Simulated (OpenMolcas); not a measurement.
**CH3BFN (SMILES BN=CF): the dipole moment, rung by rung**

The species is CH3BFN (7 atoms), meant as a singlet with charge 0. As SMILES, `BN=CF`. The coordinates come from a PBE0-D4/def2-TZVP relaxation.

Quantity: the dipole moment, in D. The values are calculated.

```
             level             kind     program  value (D)  CPU time
    HF/aug-cc-pVDZ     Hartree–Fock  OpenMolcas       1.66      22 s
 SVWN5/aug-cc-pVDZ              LDA  OpenMolcas       1.47      47 s
   PBE/aug-cc-pVDZ              GGA  OpenMolcas       1.48      71 s
 M06-L/aug-cc-pVDZ         meta-GGA  OpenMolcas       1.45      90 s
 B3LYP/aug-cc-pVDZ    global hybrid  OpenMolcas       1.52      67 s
 BHLYP/aug-cc-pVDZ    global hybrid  OpenMolcas       1.58      59 s
M06-2X/aug-cc-pVDZ  hybrid meta-GGA  OpenMolcas       1.55      80 s
  PBE0/aug-cc-pVDZ    global hybrid  OpenMolcas       1.53      66 s
```

The values span 1.45 to 1.66 D. Magnitudes only. Times are those of the runs behind each value, whatever else they computed, on shared processors: orders of magnitude only.

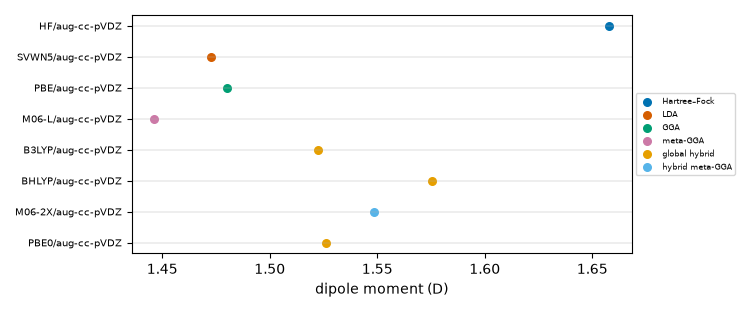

The values of the table, level by level.

Run times: 8 timed runs behind this (inputs of 7 atoms) needed 22 to 90 s of wall time each (median 67 s), on one thread of Arm Neoverse V1. Launch command of the longest: `pymolcas test.inp > test.log`. The hosts were shared, so the times are rough.
